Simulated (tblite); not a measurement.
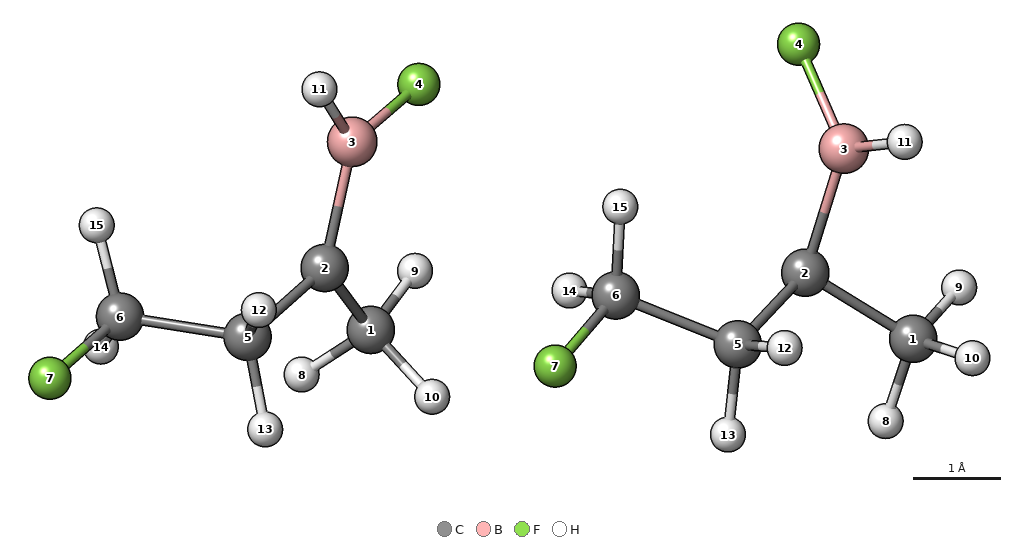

Two geometries of C4H8BF2 (multiplicity 2), drawn at one scale. One is the start of a relaxation, the other its converged end. A ball-and-stick model, seen at a tilt.

These are results of tblite 0.8.0, GFN2-xTB geometry optimisation, gas phase, not measurements. 

### Which of the two is the end point?

The left one is the relaxed one. Over 155 geometry steps the energy falls by 134.4 kJ/mol. The atom that moves furthest after the best rigid fit is F4 (1.55 Å). Largest moves by element: F 1.55 Å, H 1.10 Å, C 0.61 Å, B 0.30 Å. Near-neighbour distances that change, for instance: B3–F4 1.459 → 1.336 Å, C2–B3 1.607 → 1.518 Å, C1–C2 1.543 → 1.484 Å, C2–C5 1.546 → 1.492 Å. Bond angles that change, for instance: C1–C2–B3 109.5° → 122.3°, B3–C2–C5 112.0° → 121.8°, C1–C2–C5 111.1° → 115.9°.

Time and hardware: the GFN2-xTB geometry optimisation behind this (15 atoms in its input) took 0.6 s of wall time on one thread of Arm Neoverse V2, with a peak memory of 0.17 GiB. The host was shared, so the time is rough.
